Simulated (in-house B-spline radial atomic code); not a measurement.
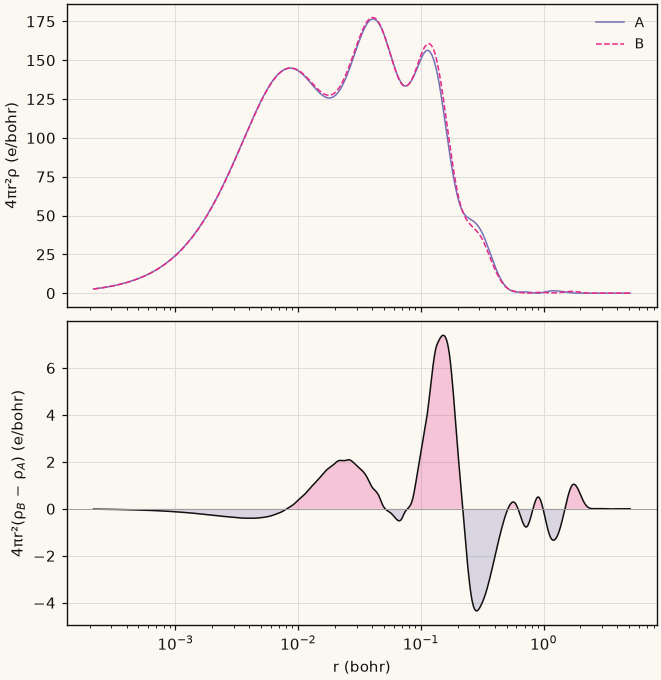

Np⁵⁷⁺ (Z = 93, 36 electrons) was computed in two configurations: [Ar] 3d10 4s1 4p6 8g1 (open shells shared over both j by 2j + 1); [Ne] 3s2 3p5 3d10 4s2 4p6 7d1 (open shells shared over both j by 2j + 1). All numbers are computed, not measured: Dirac-Hartree-Fock, average of configuration, Fermi nucleus, basis-set limit (an in-house B-spline radial code).

The plot shows both radial densities and the radial density of run B less that of run A; on the logarithmic r axis, areas aren't charges.

Question: Assign A and B and describe the change of the density.

Answer: A is [Ne] 3s2 3p5 3d10 4s2 4p6 7d1 (open shells shared over both j by 2j + 1); B is [Ar] 3d10 4s1 4p6 8g1 (open shells shared over both j by 2j + 1). B holds 1.2 electrons more than A where the difference is positive (most at r = 0.15 bohr) and 1.2 electrons fewer where it is negative (most at r = 0.29 bohr), with no net change. The energy of B less that of A is −3361 eV.

Run times: of two timed runs behind this, the shorter needed 0.38 s of wall time and the longer 0.48 s, on one thread (processor not recorded).
